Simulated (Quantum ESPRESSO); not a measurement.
# Band extrema and thermoelectric coefficients of AlGaAs2 ([001] superlattice of 1 + 1 monolayers, cell built by hand), part 2 of 7

Wanted: the gap, valleys, effective masses and constant-relaxation-time transport of AlGaAs2 ([001] superlattice of 1 + 1 monolayers, cell built by hand).

Quantum ESPRESSO 7.5; DFT PBEsol, scalar-relativistic, plane waves, GBRV ultrasoft pseudopotentials.

So far, gap on the ground-state mesh (eV): step 2 (a first look on a coarse mesh) 1.02.

The structure was built from a prototype and need not be the compound's stable phase.

## (3) Relaxation

Gaps and masses hang on the geometry, which is therefore relaxed at this level first.

The input, relax.in:

```
 &control
    calculation='vc-relax',
    prefix='x',
    outdir='./tmp',
    pseudo_dir='./pseudo',
    tprnfor=.true.,
    tstress=.true.,
    forc_conv_thr=2.0d-05,
    etot_conv_thr=1.0d-07,
    nstep=40,
 /
 &system
    ibrav=0,
    nat=4,
    ntyp=3,
    ecutwfc=45.0,
    ecutrho=270.0,
    occupations='fixed',
    nbnd=18,
 /
 &electrons
    conv_thr=1.0d-11,
    mixing_beta=0.7,
    electron_maxstep=100,
 /
 &ions
 /
 &cell
    press_conv_thr=0.1,
 /
ATOMIC_SPECIES
 Ga     69.7230  Ga.upf
 As     74.9216  As.upf
 Al     26.9815  Al.upf
CELL_PARAMETERS angstrom
     4.000103000    0.000000000    0.000000000
     0.000000000    4.000103000    0.000000000
     0.000000000    0.000000000    5.657000000
ATOMIC_POSITIONS crystal
 Ga     0.000000000   0.000000000   0.000000000
 As     0.000000000   0.500000000   0.250000000
 Al     0.500000000   0.500000000   0.500000000
 As     0.500000000   0.000000000   0.750000000
K_POINTS automatic
 6 6 4 0 0 0
```

Launch:

```
$ OMP_NUM_THREADS=1 mpirun -n 4 pw.x -nk 4 -in relax.in > relax.out
```

The program printed:

```text
[banner, memory and clock lines left out]
Program PWSCF v.7.5

     Message from routine setup:
     using ibrav=0 with symmetry is DISCOURAGED, use correct ibrav instead

     G-vector sticks info

     bravais-lattice index     =            0
     lattice parameter (alat)  =       7.5591  a.u.
     unit-cell volume          =     610.8367 (a.u.)^3
     number of atoms/cell      =            4
     number of atomic types    =            3
     number of electrons       =        32.00
     number of Kohn-Sham states=           18
     kinetic-energy cutoff     =      45.0000  Ry
     charge density cutoff     =     270.0000  Ry
     scf convergence threshold =      1.0E-11
     mixing beta               =       0.7000
     number of iterations used =            8  plain     mixing
     energy convergence thresh.=      1.0E-07
     force convergence thresh. =      2.0E-05
     press convergence thresh. =      1.0E-01
     Exchange-correlation= SLA  PW   PSX  PSC
                           (   1   4  10   8   0   0   0)
     nstep                     =           40

     celldm(1)=   7.559099  celldm(2)=   0.000000  celldm(3)=   0.000000
     celldm(4)=   0.000000  celldm(5)=   0.000000  celldm(6)=   0.000000

     crystal axes: (cart. coord. in units of alat)
               a(1) = (   1.000000   0.000000   0.000000 )
               a(2) = (   0.000000   1.000000   0.000000 )
               a(3) = (   0.000000   0.000000   1.414214 )

     reciprocal axes: (cart. coord. in units 2 pi/alat)
               b(1) = (  1.000000  0.000000  0.000000 )
               b(2) = (  0.000000  1.000000  0.000000 )
               b(3) = (  0.000000  0.000000  0.707107 )

     PseudoPot. # 1 for Ga read from file:
     ./pseudo/Ga.upf
     Pseudo is Ultrasoft + core correction, Zval = 19.0
     Using radial grid of  871 points,  6 beta functions with:
                l(1) =   0
                l(2) =   0
                l(3) =   1
                l(4) =   1
                l(5) =   2
                l(6) =   2
     Q(r) pseudized with  8 coefficients,  rinner =    1.250   1.250   1.250
                                                       1.250   1.250

     PseudoPot. # 2 for As read from file:
     ./pseudo/As.upf
     Pseudo is Ultrasoft + core correction, Zval =  5.0
     Using radial grid of  875 points,  6 beta functions with:
                l(1) =   0
                l(2) =   0
                l(3) =   1
                l(4) =   1
                l(5) =   2
                l(6) =   2
     Q(r) pseudized with  8 coefficients,  rinner =    1.300   1.300   1.300
                                                       1.300   1.300

     PseudoPot. # 3 for Al read from file:
     ./pseudo/Al.upf
     Pseudo is Ultrasoft + core correction, Zval =  3.0
     Using radial grid of  893 points,  3 beta functions with:
                l(1) =   0
                l(2) =   1
                l(3) =   2
     Q(r) pseudized with  8 coefficients,  rinner =    0.900   0.900   0.900
                                                       0.900   0.900

     atomic species   valence    mass     pseudopotential
     Ga               19.00    69.72300     Ga( 1.00)
     As                5.00    74.92160     As( 1.00)
     Al                3.00    26.98150     Al( 1.00)

      8 Sym. Ops. (no inversion) found

   Cartesian axes

     site n.     atom                  positions (alat units)
         1        Ga     tau(   1) = (   0.0000000   0.0000000   0.0000000  )
         2        As     tau(   2) = (   0.0000000   0.5000000   0.3535534  )
         3        Al     tau(   3) = (   0.5000000   0.5000000   0.7071068  )
         4        As     tau(   4) = (   0.5000000   0.0000000   1.0606602  )

     number of k points=    30
                       cart. coord. in units 2pi/alat
        k(    1) = (   0.0000000   0.0000000   0.0000000), wk =   0.0138889
        k(    2) = (   0.0000000   0.0000000   0.1767767), wk =   0.0277778
        k(    3) = (   0.0000000   0.0000000  -0.3535534), wk =   0.0138889
        k(    4) = (   0.0000000   0.1666667   0.0000000), wk =   0.0555556
        k(    5) = (   0.0000000   0.1666667   0.1767767), wk =   0.1111111
        k(    6) = (   0.0000000   0.1666667  -0.3535534), wk =   0.0555556
        k(    7) = (   0.0000000   0.3333333   0.0000000), wk =   0.0555556
        k(    8) = (   0.0000000   0.3333333   0.1767767), wk =   0.1111111
        k(    9) = (   0.0000000   0.3333333  -0.3535534), wk =   0.0555556
        k(   10) = (   0.0000000  -0.5000000   0.0000000), wk =   0.0277778
        k(   11) = (   0.0000000  -0.5000000   0.1767767), wk =   0.0555556
        k(   12) = (   0.0000000  -0.5000000  -0.3535534), wk =   0.0277778
        k(   13) = (   0.1666667   0.1666667   0.0000000), wk =   0.0555556
        k(   14) = (   0.1666667   0.1666667   0.1767767), wk =   0.1111111
        k(   15) = (   0.1666667   0.1666667  -0.3535534), wk =   0.0555556
        k(   16) = (   0.1666667   0.3333333   0.0000000), wk =   0.1111111
[...]
k(   23) = (   0.3333333   0.3333333   0.1767767), wk =   0.1111111
        k(   24) = (   0.3333333   0.3333333  -0.3535534), wk =   0.0555556
        k(   25) = (   0.3333333  -0.5000000   0.0000000), wk =   0.0555556
        k(   26) = (   0.3333333  -0.5000000   0.1767767), wk =   0.1111111
        k(   27) = (   0.3333333  -0.5000000  -0.3535534), wk =   0.0555556
        k(   28) = (  -0.5000000  -0.5000000   0.0000000), wk =   0.0138889
        k(   29) = (  -0.5000000  -0.5000000   0.1767767), wk =   0.0277778
        k(   30) = (  -0.5000000  -0.5000000  -0.3535534), wk =   0.0138889

     Dense  grid:    45871 G-vectors     FFT dimensions: (  40,  40,  60)

     Smooth grid:    24905 G-vectors     FFT dimensions: (  36,  36,  45)

     Initial potential from superposition of free atoms

     starting charge      30.9972, renormalised to      32.0000
     Starting wfcs are   24 randomized atomic wfcs

     per-process dynamical memory:    70.5 Mb

     Self-consistent Calculation

     iteration #  1     ecut=    45.00 Ry     beta= 0.70
     Davidson diagonalization with overlap
     ethr =  1.00E-02,  avg # of iterations =  2.5

     total energy              =    -500.25681631 Ry
     estimated scf accuracy    <       2.58256339 Ry

     iteration #  2     ecut=    45.00 Ry     beta= 0.70
     Davidson diagonalization with overlap
     ethr =  8.07E-03,  avg # of iterations =  2.9

     total energy              =    -501.30648850 Ry
     estimated scf accuracy    <       2.48154666 Ry

     iteration #  3     ecut=    45.00 Ry     beta= 0.70
[...]
Al               0.5000000000        0.5000000000        0.5000000000
As               0.5000000000       -0.0000000000        0.7495793918

     Writing config-only to output data dir ./tmp/x.save/ :
     XML data file
     NEW-OLD atomic charge density approx. for the potential
     New effective cutoffs (rho, wfc):  269.93   45.00

     per-process dynamical memory:    90.7 Mb

     Self-consistent Calculation

     iteration #  1     ecut=    45.00 Ry     beta= 0.70
     Davidson diagonalization with overlap
     ethr =  1.00E-06,  avg # of iterations =  2.0

     Threshold (ethr) on eigenvalues was too large:
     Diagonalizing with lowered threshold

     Davidson diagonalization with overlap
     ethr =  4.84E-13,  avg # of iterations =  6.0

     total energy              =    -501.72962083 Ry
     estimated scf accuracy    <          2.5E-10 Ry

     iteration #  2     ecut=    45.00 Ry     beta= 0.70
     Davidson diagonalization with overlap
     ethr =  7.72E-13,  avg # of iterations =  2.9

     total energy              =    -501.72962083 Ry
     estimated scf accuracy    <          2.2E-10 Ry

     iteration #  3     ecut=    45.00 Ry     beta= 0.70
     Davidson diagonalization with overlap
     ethr =  6.78E-13,  avg # of iterations =  2.0

     total energy              =    -501.72962083 Ry
     estimated scf accuracy    <          4.1E-12 Ry

     iteration #  4     ecut=    45.00 Ry     beta= 0.70
     Davidson diagonalization with overlap
     ethr =  1.00E-13,  avg # of iterations =  1.1

     total energy              =    -501.72962083 Ry
     estimated scf accuracy    <          1.1E-12 Ry

     iteration #  5     ecut=    45.00 Ry     beta= 0.70
     Davidson diagonalization with overlap
     ethr =  1.00E-13,  avg # of iterations =  1.0

     total energy              =    -501.72962083 Ry
     estimated scf accuracy    <          1.3E-13 Ry

     iteration #  6     ecut=    45.00 Ry     beta= 0.70
     Davidson diagonalization with overlap
     ethr =  1.00E-13,  avg # of iterations =  1.0

     End of self-consistent calculation

          k = 0.0000 0.0000 0.0000 (  3059 PWs)   bands (ev):

[...]
k = 0.0000 0.0000 0.1769 (  3103 PWs)   bands (ev):

[...]
k = 0.0000 0.0000-0.3537 (  3174 PWs)   bands (ev):

[...]
k =-0.0000 0.1661 0.0000 (  3110 PWs)   bands (ev):

[...]
k =-0.0000 0.1661 0.1769 (  3107 PWs)   bands (ev):

[...]
k =-0.0000 0.1661-0.3537 (  3098 PWs)   bands (ev):

[...]
k =-0.0000 0.3322 0.0000 (  3126 PWs)   bands (ev):

[...]
k =-0.0000 0.3322 0.1769 (  3113 PWs)   bands (ev):

[...]
k =-0.0000 0.3322-0.3537 (  3108 PWs)   bands (ev):

[...]
k = 0.0000-0.4983 0.0000 (  3108 PWs)   bands (ev):

[...]
k = 0.0000-0.4983 0.1769 (  3108 PWs)   bands (ev):

[...]
k = 0.0000-0.4983-0.3537 (  3076 PWs)   bands (ev):

[...]
k = 0.1661 0.1661 0.0000 (  3089 PWs)   bands (ev):

[...]
k = 0.1661 0.1661 0.1769 (  3105 PWs)   bands (ev):

[...]
k = 0.1661 0.1661-0.3537 (  3102 PWs)   bands (ev):

[...]
k = 0.1661 0.3322 0.0000 (  3112 PWs)   bands (ev):

[...]
k = 0.1661 0.3322 0.1769 (  3120 PWs)   bands (ev):

[...]
k = 0.1661 0.3322-0.3537 (  3114 PWs)   bands (ev):

[...]
k = 0.1661-0.4983 0.0000 (  3128 PWs)   bands (ev):

[...]
k = 0.1661-0.4983 0.1769 (  3118 PWs)   bands (ev):

[...]
k = 0.1661-0.4983-0.3537 (  3100 PWs)   bands (ev):

[...]
k = 0.3322 0.3322 0.0000 (  3138 PWs)   bands (ev):

[...]
k = 0.3322 0.3322 0.1769 (  3120 PWs)   bands (ev):

[...]
8.0919   8.8064

          k = 0.3322 0.3322-0.3537 (  3118 PWs)   bands (ev):

[...]
8.8609   9.2477

          k = 0.3322-0.4983 0.0000 (  3136 PWs)   bands (ev):

[...]
7.7491   7.8878

          k = 0.3322-0.4983 0.1769 (  3122 PWs)   bands (ev):

[...]
7.8428   8.2135

          k = 0.3322-0.4983-0.3537 (  3112 PWs)   bands (ev):

   -88.0378 -88.0358 -88.0356  -8.6800  -8.6705  -8.6022  -8.5762  -8.5643
    -4.3670  -4.2888  -0.3764   0.5350   2.3880   2.5392   3.6321   3.6666
     9.4434   9.9225

          k =-0.4983-0.4983 0.0000 (  3176 PWs)   bands (ev):

   -88.0383 -88.0361 -88.0361  -8.6758  -8.6758  -8.5946  -8.5796  -8.5639
    -4.1679  -4.1679  -0.7370   0.2787   3.4695   3.4787   3.4787   3.4955
     7.2454   7.2454

          k =-0.4983-0.4983 0.1769 (  3136 PWs)   bands (ev):

   -88.0379 -88.0359 -88.0359  -8.6769  -8.6769  -8.5946  -8.5794  -8.5634
    -4.1455  -4.1455  -0.6324   0.4084   2.9069   3.0380   3.0954   3.0954
     8.3434   8.3434

          k =-0.4983-0.4983-0.3537 (  3128 PWs)   bands (ev):

   -88.0378 -88.0359 -88.0359  -8.6780  -8.6780  -8.5947  -8.5792  -8.5629
    -4.1227  -4.1227  -0.5108   0.5709   2.4471   2.6117   2.7954   2.7954
    10.3149  10.3149

     highest occupied, lowest unoccupied level (ev):     5.8942    6.8994

!    total energy              =    -501.72962083 Ry
     estimated scf accuracy    <          1.5E-14 Ry

     The total energy is the sum of the following terms:
     one-electron contribution =    -458.14193717 Ry
     hartree contribution      =     239.79944540 Ry
     xc contribution           =    -114.85216519 Ry
     ewald contribution        =    -168.53496387 Ry

     convergence has been achieved in   6 iterations

     Forces acting on atoms (cartesian axes, Ry/au):

     atom    1 type  1   force =     0.00000000    0.00000000    0.00000000
     atom    2 type  2   force =     0.00000000    0.00000000   -0.00004801
     atom    3 type  3   force =     0.00000000    0.00000000    0.00000000
     atom    4 type  2   force =     0.00000000    0.00000000    0.00004801

     Total force =     0.000068     Total SCF correction =     0.000000

     Computing stress (Cartesian axis) and pressure

          total   stress  (Ry/bohr**3)                   (kbar)     P=        0.00
   0.00000007  -0.00000000   0.00000000            0.01       -0.00        0.00
  -0.00000000   0.00000007   0.00000000           -0.00        0.01        0.00
   0.00000000   0.00000000  -0.00000009            0.00        0.00       -0.01

     Message from routine bfgs:
     history already reset at previous step: exiting
     Energy error            =      7.8E-09 Ry
     Gradient error          =      4.8E-05 Ry/Bohr
     Cell gradient error     =      1.3E-02 kbar

     bfgs failed after  11 scf cycles and  10 bfgs steps, convergence not achieved
     (criteria: energy <  1.0E-07 Ry, force <  2.0E-05 Ry/Bohr, cell <  1.0E-01 kbar)

     End of BFGS Geometry Optimization

     Final enthalpy           =    -501.7296208258 Ry

     File ./tmp/x.bfgs deleted, as requested
Begin final coordinates
     new unit-cell volume =    614.59706 a.u.^3 (    91.07389 Ang^3 )
     density =      4.49527 g/cm^3

CELL_PARAMETERS (angstrom)
   4.013382816   0.000000000   0.000000000
   0.000000000   4.013382816   0.000000000
   0.000000000   0.000000000   5.654219999

ATOMIC_POSITIONS (crystal)
Ga               0.0000000000        0.0000000000        0.0000000000
As              -0.0000000000        0.5000000000        0.2504206082
Al               0.5000000000        0.5000000000        0.5000000000
As               0.5000000000       -0.0000000000        0.7495793918
End final coordinates

     Writing config-only to output data dir ./tmp/x.save/ :
     XML data file

     XML data file, charge density, pseudopotentials, collected wavefunctions
```

Elapsed: 2.6 min, on 4 MPI ranks of Arm Neoverse N1, shared host; peak memory 0.12 GiB; 11 min of CPU time.

Relaxation path:

| step | energy less that of the first step (eV) | largest force (eV/Å) | volume (Å³) |
| --- | --- | --- | --- |
| 1 | 0.0000 | 0.0248 | 90.52 |
| 2 | -0.0005 | 0.0189 | 90.72 |
| 3 | -0.0008 | 0.0115 | 90.94 |
| 4 | -0.0009 | 0.0042 | 91.11 |
| 5 | -0.0009 | 0.0024 | 91.11 |
| 6 | -0.0010 | 0.0012 | 91.11 |
| 7 | -0.0010 | 0.0001 | 91.10 |
| 8 | -0.0010 | 0.0015 | 91.09 |
| 9 | -0.0010 | 0.0023 | 91.07 |
| 10 | -0.0010 | 0.0017 | 91.07 |
| 11 | -0.0010 | 0.0012 | 91.07 |

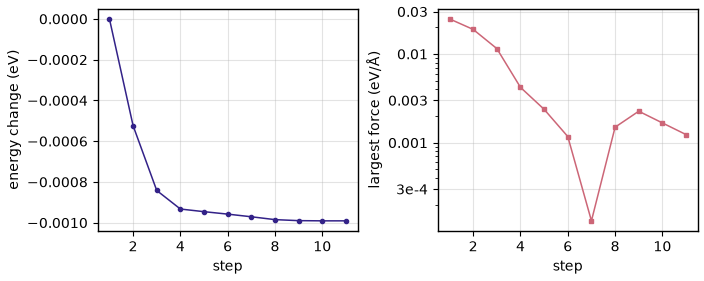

Energy and largest force along the relaxation.

| conventional cell, symmetrised | before | after | change |
| --- | --- | --- | --- |
| a (Å) | 4.000 | 4.013 | +0.3 % |
| b (Å) | 4.000 | 4.013 | +0.3 % |
| c (Å) | 5.657 | 5.654 | -0.0 % |
| volume (Å³/atom) | 22.63 | 22.77 | +0.6 % |

The relaxed structure:

```xyz
4
Lattice="4.0134 0.0000 0.0000 0.0000 4.0134 0.0000 0.0000 0.0000 5.6542" Properties=species:S:1:pos:R:3 pbc="T T T"
Ga    0.0000    0.0000    0.0000
As    0.0000    2.0067    1.4159
Al    2.0067    2.0067    2.8271
As    2.0067    0.0000    4.2383
```

This step gave:

```yaml
free_energy: -6826.3793 eV
energy_per_atom: -1706.5948 eV
volume_per_atom: 22.77 Å³
pressure: 3.33e-4 GPa
gap_on_the_ground_state_mesh: 1.005 eV
```

The relaxation ends with a largest force of 0.0012 eV/Å.

(Continued in part 3 of 7.)

[Launcher and loader lines and one remark on files are left out of these logs.]

[Logs are printed without paths, hosts, clocks, repeated set-up lines and the standing remarks that a program may print on its own settings, such as how far it seeks lower states.]

[Hosts, paths, dates, database ids (printed as entryN), source tags and the programs' standing remarks are cut or masked in the printed files.]
